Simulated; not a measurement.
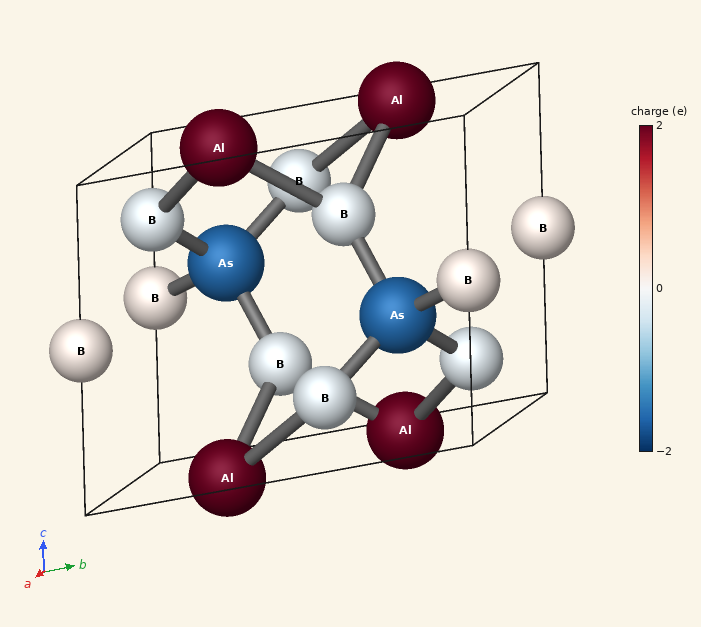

The image is a ball-and-stick drawing of a crystal, viewed slightly off an axis. Lines trace the edges of the simulation cell. The atoms of this Al$_{2}$B$_{7}$As$_{2}$ cell are coloured by their Bader charge.

Level of theory and settings: DFT, PAW plane waves, LDA, spin-orbit, wavefunction cutoff 420 eV, k-point mesh 4×4×4, Fermi-Dirac smearing of 0.013 eV, no moments seeded, so the run stays non-magnetic, spinor wavefunctions. The pressure of the cell is 59 GPa.

Q: Summarise the charge transfer.

A: Most positive: Al; most negative: As. Charges: about Al +2.0 e; B -0.2 to +0.1 e; As -1.5 e.

The geometry is that of a generated cell, made by putting these elements into a known structure type (the compound may or may not exist in this form), without relaxation. It was run through an electronic-structure code as a DFT input.

At this level of theory the cell isn't at rest (compressed, at 59 GPa and force components up to 9.5 eV/Å), so its distances can differ from those at equilibrium, the more so the softer the solid.

Timing: the run behind this (11 atoms in its input) needed 68 s of wall time on 4 threads (processor not recorded). The program was a development build.
